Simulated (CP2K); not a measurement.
# C2H6BNO (SMILES OB1CCN1): PM3

What is the vertical singlet–triplet gap of C2H6BNO at PM3? 

Program for the calculation: CP2K 2026.2.

3 further runs of the same task are left out: 3 set aside as unsound or not needed.

## 1. The system as given

C2H6BNO: 11 atoms, total charge 0, spin state singlet. As SMILES, `OB1CCN1`. The coordinates come from a GFN2-xTB relaxation. This is one conformer, not always the lowest.

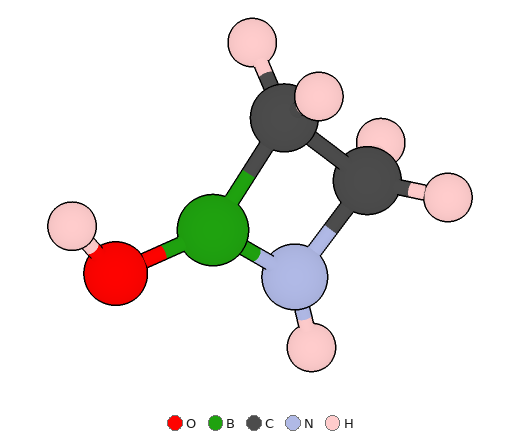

The structure, seen from a chosen angle (oxygen red, boron green, carbon dark grey, nitrogen light blue, hydrogen pink).

## 2. Energy and gradient at PM3

Input file run.inp:

```
&GLOBAL
 PROJECT_NAME run
 RUN_TYPE ENERGY_FORCE
 PRINT_LEVEL MEDIUM
&END GLOBAL
&FORCE_EVAL
 METHOD QUICKSTEP
 &DFT
  CHARGE 0
  MULTIPLICITY 1
  &QS
   METHOD PM3
   EPS_DEFAULT 1.0E-10
   &SE
    &COULOMB
     CUTOFF [angstrom] 50
     RC_RANGE [angstrom] 0
    &END COULOMB
    &EXCHANGE
     CUTOFF [angstrom] 50
     RC_RANGE [angstrom] 0
    &END EXCHANGE
   &END SE
  &END QS
  &POISSON
   PERIODIC NONE
   POISSON_SOLVER ANALYTIC
  &END POISSON
  &SCF
   SCF_GUESS ATOMIC
   EPS_SCF 1.0E-06
   MAX_SCF 50
   &OT ON
    MINIMIZER DIIS
    PRECONDITIONER FULL_ALL
   &END OT
   &OUTER_SCF
    EPS_SCF 1.0E-06
    MAX_SCF 10
   &END OUTER_SCF
  &END SCF
  &PRINT
   &MOMENTS
    PERIODIC F
    REFERENCE COM
    MAX_MOMENT 1
   &END MOMENTS
   &MO_CUBES
    NLUMO 3
    NHOMO -1
    WRITE_CUBE F
   &END MO_CUBES
   &HIRSHFELD OFF
   &END HIRSHFELD
  &END PRINT
 &END DFT
 &SUBSYS
  &CELL
   ABC [angstrom] 14.1 11.8 13.5
   PERIODIC NONE
  &END CELL
  &COORD
   O     -2.143860     0.525660     0.556630
   B     -0.884040     0.226480     0.173060
   C      0.508760    -0.263660     0.807840
   C      0.999150    -0.187410    -0.654820
   N     -0.311000     0.252930    -1.099520
   H     -2.319290     0.435110     1.491100
   H      0.565190    -1.265850     1.225370
   H      1.041790     0.412980     1.471240
   H      1.303570    -1.147680    -1.083560
   H      1.789300     0.549230    -0.833520
   H     -0.549560     0.462210    -2.053810
  &END COORD
  &TOPOLOGY
   &CENTER_COORDINATES
   &END CENTER_COORDINATES
  &END TOPOLOGY
 &END SUBSYS
 &PRINT
  &FORCES ON
  &END FORCES
 &END PRINT
&END FORCE_EVAL
```

The run is started by

```console
$ OMP_NUM_THREADS=1 cp2k.psmp -i run.inp -o run.out
```

Output, shortened:

```text
CP2K| version string:                                       CP2K version 2026.2
[...]
 GLOBAL| Method name                                                        CP2K
[...]
 GLOBAL| Run type                                                   ENERGY_FORCE
[...]
                             - Atoms:                                         11
[...]
                             - Spherical basis functions:                     26
[...]
 Number of electrons:                                                         28
[...]
     1 OT DIIS     0.15E+00    0.0     0.37759591       -24.8253710948 -2.48E+01
[...]
     7 OT DIIS     0.15E+00    0.0     0.00000087       -31.0654228971 -3.80E-10
  *** SCF run converged in     7 steps ***
  Core-core repulsion energy [eV]:                           2036.77264473017181
  Core Hamiltonian energy [eV]:                             -1330.86272985110031
  Two-electron integral energy [eV]:                        -3102.48612399920012
  Electronic energy [eV]:                                   -2882.10579185070083
  Total energy [eV]:                                         -845.33314712052857
  Atomic reference energy [eV]:                               841.71007000274801
  Heat of formation [kcal/mol]:                               -83.55014979290078
[...]
 SE_DIPOLE| Moment [Debye]         -0.77256845       0.20562422       0.10513988
 SE_DIPOLE| Derivative [a.u.]       0.00000000       0.00000000       0.00000000
 *** WARNING in qs_scf_post_se.F:140 :: Printing of MO cube files not ***
 *** implemented for Semi-Empirical method.                           ***
 ENERGY| Total FORCE_EVAL ( QS ) energy [hartree]            -31.065422897219413
 FORCES| Atomic forces [hartree/bohr]
 FORCES|   Atom     x               y               z               |f|
 FORCES|      1 -2.07986765E-02  5.31062486E-03  3.93477051E-03   2.18236133E-02
 FORCES|      2 -1.16692520E-03 -4.54366886E-03  3.22572720E-02   3.25965985E-02
 FORCES|      3  3.45738845E-03  6.73400698E-04 -1.03201820E-02   1.09047311E-02
 FORCES|      4  1.39472473E-02 -5.68966611E-03  1.16212353E-02   1.90250129E-02
 FORCES|      5 -1.34493950E-02  1.05998545E-02 -4.51123899E-02   4.82531954E-02
 FORCES|      6  1.37264944E-02 -2.05520869E-03 -1.20741355E-02   1.83963387E-02
 FORCES|      7 -3.67491560E-03 -4.38565286E-03  4.09444275E-03   7.03586648E-03
 FORCES|      8 -1.18848796E-03  4.31926502E-03  5.44500825E-03   7.05100480E-03
 FORCES|      9  3.67453112E-03 -4.65187878E-03 -3.32535053E-03   6.79706638E-03
 FORCES|     10  5.71459300E-03  2.70844139E-03 -2.15873554E-03   6.68224267E-03
 FORCES|     11 -2.41854002E-04 -2.28551120E-03  1.56380647E-02   1.58060470E-02
 FORCES| Sum    -3.05311332E-16  4.07660017E-16 -6.93889390E-16
 FORCES| Total atomic force                                       8.60746295E-16
[...]
```

Run time: 1.1 s. Hardware: 1 thread of Arm Neoverse N1, shared host; peak memory 0.14 GiB.

## 3. The triplet, same level

Input file calc.inp:

```
&GLOBAL
 PROJECT calc
 RUN_TYPE ENERGY_FORCE
 PRINT_LEVEL MEDIUM
&END GLOBAL

&FORCE_EVAL
 METHOD QS
 &DFT
  CHARGE 0
  MULTIPLICITY 3
  UKS T
  &QS
   METHOD PM3
   EPS_DEFAULT 1.0E-10
   &SE
    &COULOMB
     CUTOFF [angstrom] 50
     RC_RANGE [angstrom] 0
    &END COULOMB
    &EXCHANGE
     CUTOFF [angstrom] 50
     RC_RANGE [angstrom] 0
    &END EXCHANGE
   &END SE
  &END QS
  &POISSON
   PERIODIC NONE
   POISSON_SOLVER ANALYTIC
  &END POISSON
  &SCF
   SCF_GUESS ATOMIC
   EPS_SCF 1.0E-06
   MAX_SCF 150
   &DIAGONALIZATION
    ALGORITHM STANDARD
   &END DIAGONALIZATION
   &MIXING
    METHOD DIRECT_P_MIXING
    ALPHA 0.4
   &END MIXING
  &END SCF
  &PRINT
   &MOMENTS
    PERIODIC F
    REFERENCE COM
    MAX_MOMENT 1
   &END MOMENTS
   &MO ON
    ENERGIES T
    OCCUPATION_NUMBERS T
    NDIGITS 6
    &EACH
     QS_SCF 0
    &END EACH
    ADD_LAST NUMERIC
   &END MO
   &HIRSHFELD OFF
   &END HIRSHFELD
  &END PRINT
 &END DFT
 &SUBSYS
  &CELL
   ABC [angstrom] 14.1 11.8 13.5
   PERIODIC NONE
  &END CELL
  &COORD
   O     -2.143860     0.525660     0.556630
   B     -0.884040     0.226480     0.173060
   C      0.508760    -0.263660     0.807840
   C      0.999150    -0.187410    -0.654820
   N     -0.311000     0.252930    -1.099520
   H     -2.319290     0.435110     1.491100
   H      0.565190    -1.265850     1.225370
   H      1.041790     0.412980     1.471240
   H      1.303570    -1.147680    -1.083560
   H      1.789300     0.549230    -0.833520
   H     -0.549560     0.462210    -2.053810
  &END COORD
  &TOPOLOGY
   &CENTER_COORDINATES
   &END CENTER_COORDINATES
  &END TOPOLOGY
 &END SUBSYS
 &PRINT
  &FORCES ON
  &END FORCES
 &END PRINT
&END FORCE_EVAL
```

The run is started by

```console
$ OMP_NUM_THREADS=1 cp2k.psmp calc.inp > calc.out
```

Output, shortened:

```text
CP2K| version string:                                       CP2K version 2026.2
[...]
 GLOBAL| Method name                                                        CP2K
[...]
 GLOBAL| Run type                                                   ENERGY_FORCE
[...]
                             - Atoms:                                         11
[...]
                             - Spherical basis functions:                     26
[...]
 Number of electrons:                                                         15
[...]
     1 P_Mix/Diag. 0.40E+00    0.0     0.39508253       -23.4646549508 -2.35E+01
[...]
    31 DIIS/Diag.  0.40E-05    0.0     0.00000087       -30.9482150095 -4.67E-10
  *** SCF run converged in    31 steps ***
  Core-core repulsion energy [eV]:                           2036.77264473017181
  Core Hamiltonian energy [eV]:                             -1316.41157393384583
  Two-electron integral energy [eV]:                        -3125.00965818885288
  Electronic energy [eV]:                                   -2878.91640302827227
  Total energy [eV]:                                         -842.14375829810035
  Atomic reference energy [eV]:                               841.71007000274801
  Heat of formation [kcal/mol]:                               -10.00109047149203
[...]
 SE_DIPOLE| Moment [Debye]         -0.81743562       0.32710013      -0.67249130
 SE_DIPOLE| Derivative [a.u.]       0.00000000       0.00000000       0.00000000
 ENERGY| Total FORCE_EVAL ( QS ) energy [hartree]            -30.948215009501794
[...]
```

Wall time 0.5 s (1 thread of Arm Neoverse N1, shared host); peak memory 0.13 GiB.

## 4. Summary of results

Level: PM3.

| quantity | value |
| --- | --- |
| singlet: total energy | -31.06542 Eh |
| singlet: dipole moment | 0.81 D |
| singlet: heat of formation at this unrelaxed shape | -83.6 kcal/mol |
| singlet: largest force on an atom | 2.481 eV/Å |
| triplet: total energy | -30.94822 Eh |
| triplet: dipole moment | 1.11 D |
| triplet: HOMO energy (highest over α and β) | -5.75 eV |
| triplet: heat of formation at this unrelaxed shape | -10.0 kcal/mol |
| triplet: largest force on an atom | 7.157 eV/Å |
| vertical energy of the triplet above the singlet | 3.189 eV |

**Reading.** At this shape the triplet lies 3.19 eV (74 kcal/mol) above the singlet. The largest force (singlet) is 2.48 eV/Å: the shape isn't a stationary point for this species at this level.
